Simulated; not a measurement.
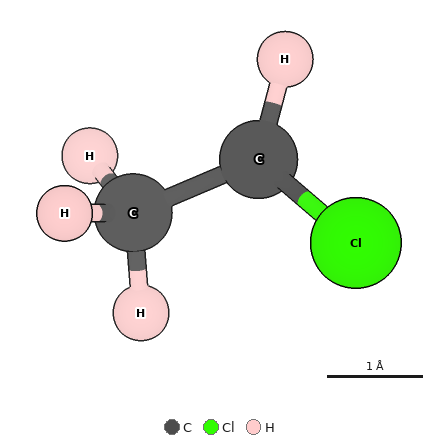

Fig. 1: The structure as given in the input (ball-and-stick view, seen at a tilt).

Run report: C₂H₄Cl, geometry relaxation

C₂H₄Cl, multiplicity 2, SMILES C[CH]Cl, computed with UHF/STO-3G.

### The program's output
```
The last accepted step is kept in [file] (removed where the run ends without a failure and the disk answers)
Engine: dft, x86_64-unknown-linux-gnu
Functional definition: HF
  exchange = exact_x
  correlation = 0
320 factors; integrals over basis functions are off by at most 1.4e-5 eV
mean field evaluation 1: about -14466.0799 eV, gradient 1.1e1 eV
mean field evaluation 2: about -14466.1719 eV, gradient 1.1e1 eV
mean field evaluation 4: about -14467.3472 eV, gradient 1.3e0 eV
mean field evaluation 8: about -14467.3801 eV, gradient 1.2e-2 eV
mean field -14467.38010389 eV, -531.6664124754 hartree, gradient 4.3e-5 eV, S^2 0.767777; 0 other end points of the search recorded, 0 dependent functions left out
the calculation of the forces begins
reference -14467.38010389 eV, -531.6664124754 hartree; 17, 16 occupied and 6, 7 virtual orbitals, 320 factors
relax step   1: F+E_penalty+E_count = -14467.38010389 eV  Δ(F+E_penalty+E_count) = +0.000e0 eV  max|allowed force component| = 2.475e0 eV/Å  Δτ_max = 0.0000 Å  (31 SCF iters, accepted)
these checks for a lower state are left out or cut short: starts, cluster_reference, orbital_swaps, neighbouring_geometries, increment
320 factors; integrals over basis functions are off by at most 1.5e-5 eV
mean field evaluation 16: about -14467.5108 eV, gradient 8.3e-5 eV
mean field -14467.51084641 eV, -531.6712171745 hartree, gradient 8.3e-5 eV, S^2 0.766751; 0 other end points of the search recorded, 0 dependent functions left out
the calculation of the forces begins
reference -14467.51084641 eV, -531.6712171745 hartree; 17, 16 occupied and 6, 7 virtual orbitals, 320 factors
relax step   2: F+E_penalty+E_count = -14467.51084641 eV  Δ(F+E_penalty+E_count) = -1.307e-1 eV  max|allowed force component| = 6.396e-1 eV/Å  Δτ_max = 0.0585 Å  (31 SCF iters, accepted)
these checks for a lower state are left out or cut short: starts, cluster_reference, orbital_swaps, neighbouring_geometries, increment
320 factors; integrals over basis functions are off by at most 1.5e-5 eV
mean field -14467.52306603 eV, -531.6716662371 hartree, gradient 2.6e-5 eV, S^2 0.764919; 0 other end points of the search recorded, 0 dependent functions left out
the calculation of the forces begins
reference -14467.52306603 eV, -531.6716662371 hartree; 17, 16 occupied and 6, 7 virtual orbitals, 320 factors
relax step   3: F+E_penalty+E_count = -14467.52306603 eV  Δ(F+E_penalty+E_count) = -1.222e-2 eV  max|allowed force component| = 2.059e-1 eV/Å  Δτ_max = 0.0636 Å  (33 SCF iters, accepted)
these checks for a lower state are left out or cut short: starts, cluster_reference, orbital_swaps, neighbouring_geometries, increment
320 factors; integrals over basis functions are off by at most 1.5e-5 eV
mean field -14467.52611704 eV, -531.6717783599 hartree, gradient 8.8e-5 eV, S^2 0.766076; 0 other end points of the search recorded, 0 dependent functions left out
the calculation of the forces begins
reference -14467.52611704 eV, -531.6717783599 hartree; 17, 16 occupied and 6, 7 virtual orbitals, 320 factors
relax step   4: F+E_penalty+E_count = -14467.52611704 eV  Δ(F+E_penalty+E_count) = -3.051e-3 eV  max|allowed force component| = 7.626e-2 eV/Å  Δτ_max = 0.0333 Å  (23 SCF iters, accepted)
these checks for a lower state are left out or cut short: starts, cluster_reference, orbital_swaps, neighbouring_geometries, increment
320 factors; integrals over basis functions are off by at most 1.3e-5 eV
mean field evaluation 32: about -14467.4413 eV, gradient 2.1e-5 eV
mean field -14467.52659238 eV, -531.6717958282 hartree, gradient 2.4e-5 eV, S^2 0.765625; 0 other end points of the search recorded, 0 dependent functions left out
the calculation of the forces begins
reference -14467.52659238 eV, -531.6717958282 hartree; 17, 16 occupied and 6, 7 virtual orbitals, 320 factors
relax step   5: F+E_penalty+E_count = -14467.52659238 eV  Δ(F+E_penalty+E_count) = -4.753e-4 eV  max|allowed force component| = 1.304e-1 eV/Å  Δτ_max = 0.0584 Å  (33 SCF iters, accepted)
these checks for a lower state are left out or cut short: starts, cluster_reference, orbital_swaps, neighbouring_geometries, increment
320 factors; integrals over basis functions are off by at most 1.4e-5 eV
mean field -14467.52697013 eV, -531.6718097102 hartree, gradient 2.4e-5 eV, S^2 0.765576; 0 other end points of the search recorded, 0 dependent functions left out
the calculation of the forces begins
reference -14467.52697013 eV, -531.6718097102 hartree; 17, 16 occupied and 6, 7 virtual orbitals, 320 factors
relax step   6: F+E_penalty+E_count = -14467.52697013 eV  Δ(F+E_penalty+E_count) = -3.777e-4 eV  max|allowed force component| = 1.830e-1 eV/Å  Δτ_max = 0.0161 Å  (26 SCF iters, accepted)
these checks for a lower state are left out or cut short: starts, cluster_reference, orbital_swaps, neighbouring_geometries, increment
320 factors; integrals over basis functions are off by at most 1.3e-5 eV
mean field -14467.52753336 eV, -531.6718304087 hartree, gradient 2.4e-5 eV, S^2 0.765647; 0 other end points of the search recorded, 0 dependent functions left out
the calculation of the forces begins
reference -14467.52753336 eV, -531.6718304087 hartree; 17, 16 occupied and 6, 7 virtual orbitals, 320 factors
relax step   7: F+E_penalty+E_count = -14467.52753336 eV  Δ(F+E_penalty+E_count) = -5.632e-4 eV  max|allowed force component| = 1.642e-2 eV/Å  Δτ_max = 0.0063 Å  (27 SCF iters, accepted)
these checks for a lower state are left out or cut short: starts, cluster_reference, orbital_swaps, neighbouring_geometries, increment
320 factors; integrals over basis functions are off by at most 1.3e-5 eV
mean field -14467.52754288 eV, -531.6718307583 hartree, gradient 2.4e-5 eV, S^2 0.765635; 0 other end points of the search recorded, 0 dependent functions left out
the calculation of the forces begins
reference -14467.52754288 eV, -531.6718307583 hartree; 17, 16 occupied and 6, 7 virtual orbitals, 320 factors
relax step   8: F+E_penalty+E_count = -14467.52754288 eV  Δ(F+E_penalty+E_count) = -9.514e-6 eV  max|allowed force component| = 3.639e-3 eV/Å  Δτ_max = 0.0023 Å  (28 SCF iters, accepted)
these checks for a lower state are left out or cut short: starts, cluster_reference, orbital_swaps, neighbouring_geometries, increment
320 factors; integrals over basis functions are off by at most 1.4e-5 eV
mean field evaluation 64: about -14467.5275 eV, gradient 2.4e-5 eV
mean field -14467.52754382 eV, -531.6718307932 hartree, gradient 2.4e-5 eV, S^2 0.765632; 0 other end points of the search recorded, 0 dependent functions left out
the calculation of the forces begins
reference -14467.52754382 eV, -531.6718307932 hartree; 17, 16 occupied and 6, 7 virtual orbitals, 320 factors
relax step   9: F+E_penalty+E_count = -14467.52754382 eV  Δ(F+E_penalty+E_count) = -9.480e-7 eV  max|allowed force component| = 6.954e-4 eV/Å  Δτ_max = 0.0010 Å  (28 SCF iters, accepted)
```

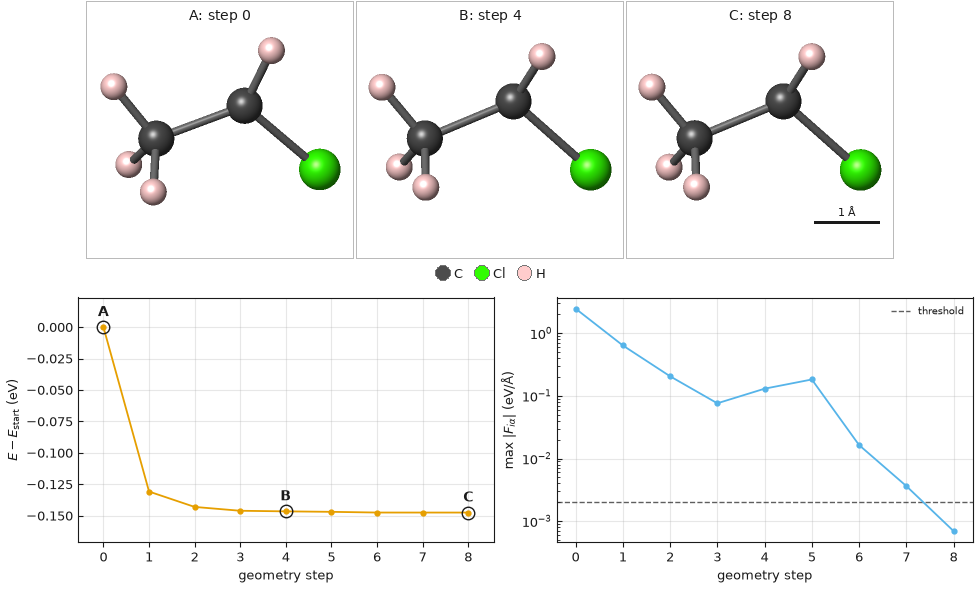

Fig. 2: Frames of the relaxation (ball-and-stick view, seen at a tilt) above the curves, on which the letters mark them (the first geometry is step 0 here and step 1 in the log).

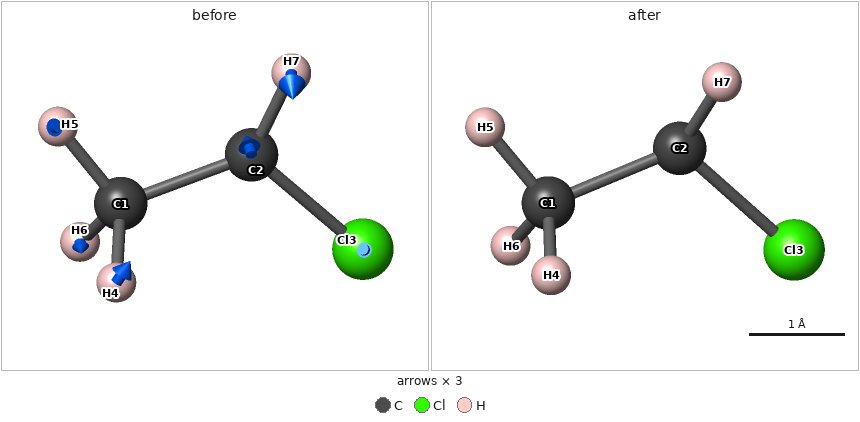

Fig. 3: Before (left) and after (right) the relaxation, at one scale (ball-and-stick view, seen at a tilt). The blue arrows give the displacements, magnified 3 times. The largest move after the best rigid fit is that of H7, 0.14 Å. By element the largest moves are H 0.14 Å, C 0.09 Å, Cl 0.05 Å. Among the contacts that change: C2–Cl3 1.726 → 1.784 Å, C1–C2 1.483 → 1.519 Å, C1–H4 1.118 → 1.089 Å, C1–H5 1.109 → 1.087 Å. Among the angles that change: C1–C2–H7 123.9° → 120.4°, C1–C2–Cl3 119.5° → 117.3°, H4–C1–H6 106.4° → 108.4°. After 8 geometry steps the energy has fallen by 0.147 eV. Largest force component: 2.5 eV/Å at the start, 0.00069 eV/Å at the end. (Atoms are counted from 1 in the order of the input.)

```
320 factors; integrals over basis functions are off by at most 1.4e-5 eV
mean field -14467.52754382 eV, -531.6718307932 hartree, gradient 2.4e-5 eV, S^2 0.765632; 1 other end points of the search recorded, 0 dependent functions left out
the calculation of the forces begins
reference -14467.52754382 eV, -531.6718307932 hartree; 17, 16 occupied and 6, 7 virtual orbitals, 320 factors
Total energy: -14467.52754382 eV, -531.6718307932 hartree
Atom 0 at    -1.793229     0.166931     0.058552 Å, force     0.000695     0.000315    -0.000162 eV/Å
Atom 1 at    -0.402862     0.712095    -0.219202 Å, force     0.000029    -0.000315     0.000125 eV/Å
Atom 2 at     0.979755    -0.367534     0.104665 Å, force    -0.000058     0.000148    -0.000040 eV/Å
Atom 3 at    -1.959550     0.043849     1.127914 Å, force    -0.000023    -0.000093     0.000109 eV/Å
Atom 4 at    -2.533977     0.862354    -0.327978 Å, force    -0.000277     0.000075    -0.000116 eV/Å
Atom 5 at    -1.929630    -0.797148    -0.423658 Å, force    -0.000219    -0.000069     0.000050 eV/Å
Atom 6 at    -0.174988     1.759913    -0.030913 Å, force    -0.000147    -0.000061     0.000034 eV/Å
Dipole moment:    -0.414484     0.255542    -0.009335 e Å
```

### Trajectory as extended XYZ (Å, eV, eV/Å), 9 frames, from step=1 to step=9
```
7
Properties=species:S:1:pos:R:3:forces:R:3 step=1 energy=-14467.38010
C    -1.7707    0.1703    0.0723   -2.4753  -0.9573   0.6230
C    -0.3998    0.6988   -0.1273   -0.0293   2.1302  -0.6632
Cl    0.9562   -0.3377    0.1278    1.5149  -1.1641   0.3299
H    -1.9985   -0.0420    1.1460    0.3575   0.3061  -1.0611
H    -2.5198    0.9052   -0.2855    0.6814  -0.6151   0.2534
H    -1.9267   -0.7845   -0.4755    0.2303   0.9309   0.3998
H    -0.1551    1.7703   -0.1684   -0.2795  -0.6308   0.1182
7
Properties=species:S:1:pos:R:3:forces:R:3 step=2 energy=-14467.51085
C    -1.7882    0.1665    0.0660   -0.4179  -0.2502   0.2162
C    -0.3975    0.6960   -0.1857   -0.2070   0.6396  -0.3369
Cl    0.9820   -0.3442    0.1580    0.4665  -0.3852   0.1609
H    -1.9628   -0.0215    1.1279    0.0645   0.0372  -0.1219
H    -2.5251    0.8896   -0.2750    0.0701   0.0328  -0.0168
H    -1.9487   -0.7666   -0.4707    0.0421   0.0281   0.0277
H    -0.1743    1.7607   -0.1311   -0.0183  -0.1024   0.0707
7
Properties=species:S:1:pos:R:3:forces:R:3 step=3 energy=-14467.52307
C    -1.7914    0.1632    0.0569    0.0628   0.0597  -0.1020
C    -0.4014    0.7001   -0.2490   -0.0056   0.0929   0.2059
Cl    0.9751   -0.3485    0.1898    0.0260  -0.0132  -0.0482
H    -1.9221   -0.0119    1.1228    0.0203   0.0166   0.0362
H    -2.5288    0.8905   -0.2686   -0.0687   0.0102  -0.0151
H    -1.9624   -0.7717   -0.4678   -0.0134  -0.0522  -0.0132
H    -0.1834    1.7588   -0.0947   -0.0214  -0.1139  -0.0635
7
Properties=species:S:1:pos:R:3:forces:R:3 step=4 energy=-14467.52612
C    -1.7941    0.1652    0.0588    0.0171  -0.0227   0.0167
C    -0.4009    0.7038   -0.2211    0.0233  -0.0152  -0.0307
Cl    0.9853   -0.3563    0.1590   -0.0763   0.0487  -0.0141
H    -1.9414    0.0012    1.1258   -0.0170   0.0088  -0.0184
H    -2.5335    0.8842   -0.2871    0.0324  -0.0282   0.0048
H    -1.9512   -0.7792   -0.4576    0.0109   0.0363   0.0198
H    -0.1785    1.7616   -0.0884    0.0095  -0.0276   0.0219
7
Properties=species:S:1:pos:R:3:forces:R:3 step=5 energy=-14467.52659
C    -1.7925    0.1678    0.0637   -0.0240  -0.0429  -0.1304
C    -0.4017    0.7124   -0.2191   -0.0400  -0.0440   0.0746
Cl    0.9825   -0.3665    0.1016   -0.0087  -0.0012  -0.0023
H    -1.9709    0.0413    1.1305    0.0760   0.0158   0.0124
H    -2.5329    0.8597   -0.3283   -0.0076   0.0467   0.0046
H    -1.9274   -0.7937   -0.4247    0.0045  -0.0134   0.0373
H    -0.1716    1.7595   -0.0343   -0.0003   0.0391   0.0038
7
Properties=species:S:1:pos:R:3:forces:R:3 step=6 energy=-14467.52697
C    -1.7916    0.1687    0.0580   -0.1231  -0.0711  -0.0059
C    -0.4057    0.7122   -0.2195    0.1830   0.0474  -0.0279
Cl    0.9765   -0.3700    0.1042   -0.0236   0.0237  -0.0081
H    -1.9560    0.0459    1.1265   -0.0244  -0.0046   0.0560
H    -2.5349    0.8604   -0.3290   -0.0064   0.0232  -0.0025
H    -1.9261   -0.7958   -0.4224   -0.0131  -0.0291  -0.0098
H    -0.1767    1.7590   -0.0284    0.0076   0.0104  -0.0018
7
Properties=species:S:1:pos:R:3:forces:R:3 step=7 energy=-14467.52753
C    -1.7931    0.1669    0.0586   -0.0137  -0.0016  -0.0005
C    -0.4030    0.7120   -0.2195    0.0164   0.0006   0.0001
Cl    0.9795   -0.3670    0.1078   -0.0023   0.0018  -0.0017
H    -1.9585    0.0413    1.1278    0.0016   0.0016   0.0021
H    -2.5342    0.8631   -0.3256    0.0008   0.0027   0.0000
H    -1.9308   -0.7961   -0.4255    0.0046   0.0005   0.0000
H    -0.1744    1.7603   -0.0341   -0.0074  -0.0056   0.0001
7
Properties=species:S:1:pos:R:3:forces:R:3 step=8 energy=-14467.52754
C    -1.7932    0.1670    0.0586   -0.0026  -0.0009  -0.0009
C    -0.4029    0.7120   -0.2194    0.0036  -0.0011   0.0011
Cl    0.9797   -0.3674    0.1057   -0.0012   0.0005  -0.0007
H    -1.9593    0.0430    1.1279    0.0010   0.0006  -0.0008
H    -2.5341    0.8626   -0.3272    0.0011   0.0001   0.0003
H    -1.9299   -0.7968   -0.4243   -0.0002   0.0002   0.0008
H    -0.1748    1.7600   -0.0319   -0.0018   0.0005   0.0002
7
Properties=species:S:1:pos:R:3:forces:R:3 step=9 energy=-14467.52754
C    -1.7932    0.1669    0.0586    0.0007   0.0003  -0.0002
C    -0.4029    0.7121   -0.2192    0.0000  -0.0003   0.0001
Cl    0.9798   -0.3675    0.1047   -0.0001   0.0001   0.0000
H    -1.9595    0.0438    1.1279    0.0000  -0.0001   0.0001
H    -2.5340    0.8624   -0.3280   -0.0003   0.0001  -0.0001
H    -1.9296   -0.7971   -0.4237   -0.0002  -0.0001   0.0001
H    -0.1750    1.7599   -0.0309   -0.0001  -0.0001   0.0000
```

This output came from the following input.

### Input file
```yaml
crystal:
  periodic: [false, false, false]
  atoms:
    - { symbol: C, position_ang: [-1.77073256, 0.17027056, 0.0723022] }
    - { symbol: C, position_ang: [-0.39983518, 0.69882906, -0.1272803] }
    - { symbol: Cl, position_ang: [0.95619132, -0.33771701, 0.12778612] }
    - { symbol: H, position_ang: [-1.99854496, -0.04201102, 1.14597826] }
    - { symbol: H, position_ang: [-2.51979947, 0.90522242, -0.28550276] }
    - { symbol: H, position_ang: [-1.9266785, -0.78446012, -0.47548042] }
    - { symbol: H, position_ang: [-0.15508066, 1.77032611, -0.1684231] }
magnetization:
  spin_polarized: true
  initial_magnetization: 1
basis:
  gaussian: { orbitals: STO-3G }
hamiltonian:
  xc: hf
relax:
  f_tol: 0.002
  max_steps: 150
```

Launch command:
```bash
dft run input.yaml --threads 2 --pin off --max-ram 5120MiB --backend cpu --events-out ev --progress --plain --runs-dir out
```

### Key numbers

```csv
quantity,value
outcome,converged
total energy,−14467.5275 eV
⟨S²⟩,0.766
SCF solution under orbital rotations,stable
largest force (length of the vector) at the end,0.001 eV/Å
hardware,"2 threads of Oxide Virtual Turin-like (Zen 5), 32 GiB of memory available, shared host"
wall time,2.1 s (CPU time 3.2 s)
peak memory,0.1 GiB
```
